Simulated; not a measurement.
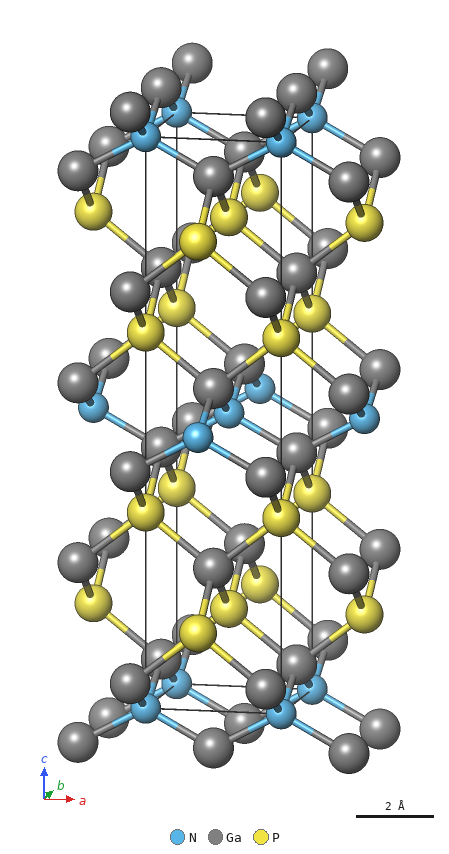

We look at a ball-and-stick model of the crystal slightly off an axis. Lines trace the edges of the conventional unit cell. Periodic images bonded to atoms of the box are shown as well.

Ga3P2N, space group I-4m2 (No. 119), a = 3.65 Å, b = 3.65 Å, c = 15.26 Å, α = 90.00°, β = 90.00°, γ = 90.00°.

Theory: difference of finished runs, DFT, PBE with spin-orbit coupling, plane waves, PAW. Numerical settings: a kinetic-energy cutoff of 420 eV.

Question: Classify it as metallic or gapped, with the value.

Answer: A semiconductor at this level, with a gap of 0.27 eV.

It goes back to a structure type filled with these elements by a generator (whether the compound takes this form wasn't checked). Earlier steps of the study, as a rule a relaxation of our own, may have changed the cell and positions, so they can lie some per cent off the listed ones. A calculation with the program used it as input.
